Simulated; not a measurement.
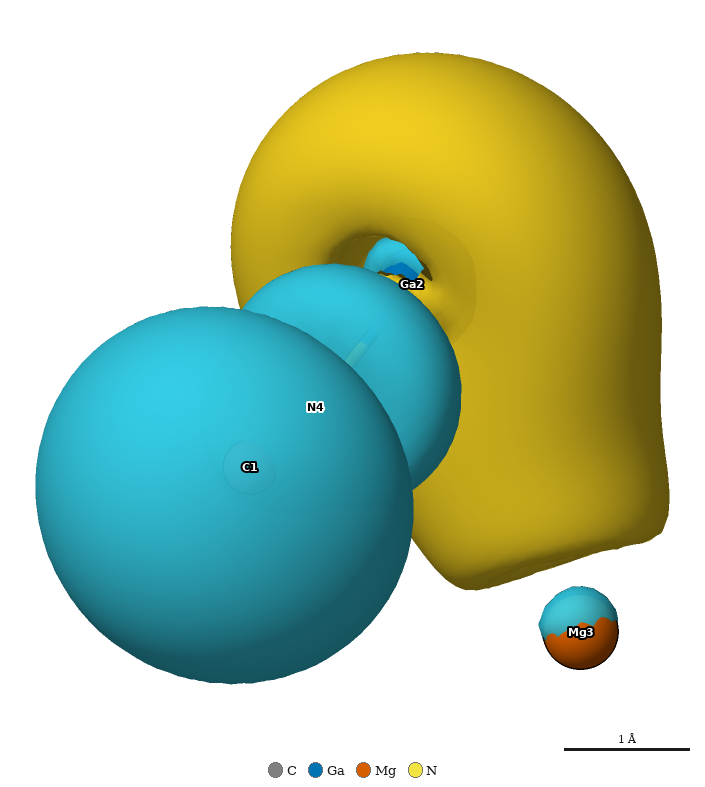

The picture shows: CGaMgN. The HOMO−1 at ±0.06 Å⁻³ᐟ² (yellow and cyan are the two phases), seen at an oblique angle.

Geometry: B3LYP/6-31G*.

The calculation used isolated molecule in a Gaussian basis; Kohn-Sham density functional theory, functional PBE0.

### What is the character of this orbital?

It lies mainly on C1 (about 45 %), Ga2 (about 30 %) and N4 (about 15 %); it is symmetric in the molecular plane (an in-plane orbital: σ, lone-pair or in-plane π type). Its energy is −7.59 eV.

The run behind this (4 atoms in its input) took 8.7 s (wall time) on one thread of Arm Neoverse V1. The host was shared, and the program was a development build.
